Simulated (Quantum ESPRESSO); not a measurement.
# Band structure of SnI₂

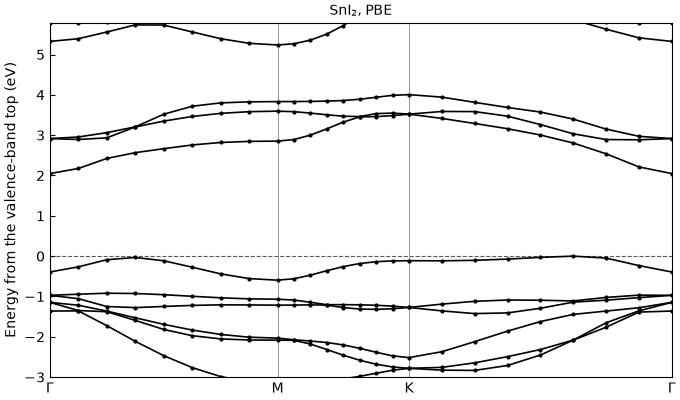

A single layer of SnI₂ with a hexagonal cell, 3.7 Å from its lowest to its highest nuclei, with a = 4.579 Å in the plane. The plot shows bands calculated in Quantum ESPRESSO with the PBE functional (a plane-wave cutoff of 1143 eV). Dots are the computed points. Zero is the top of the valence band.

Along this path the valence-band top lies between Γ and K (about 37 % of the way from Γ) and the conduction-band bottom at Γ. That makes an indirect gap of 2.05 eV. Vertical transitions start at 2.44 eV, between Γ and M (about 13 % of the way from Γ). The uppermost valence band stands alone and spans 0.6 eV. Gaps from PBE tend to fall short of measured ones, often by a third or more. Spin–orbit coupling is left out.

| point | highest filled (eV) | lowest empty (eV) | difference (eV) |
| --- | --- | --- | --- |
| Γ | −0.39 | 2.05 | 2.44 |
| M | −0.60 | 2.85 | 3.45 |
| K | −0.11 | 3.52 | 3.64 |

Measured cost of this study's runs, whether or not they are used above (Quantum ESPRESSO's pw.x, PBE, SnI2, 3 atoms, cutoff 84 Ry), all on 8 MPI ranks of Arm Neoverse V1, shared host:

| run | k-mesh | wall time |
| --- | --- | --- |
| SCF | 9×9×1 | 71 s |
| bands at fixed density | – | 33 s |

Each time is that of one step. Some steps read the files of earlier runs, which need not all be listed here.

[This study's Quantum ESPRESSO runs used version 7.5.]
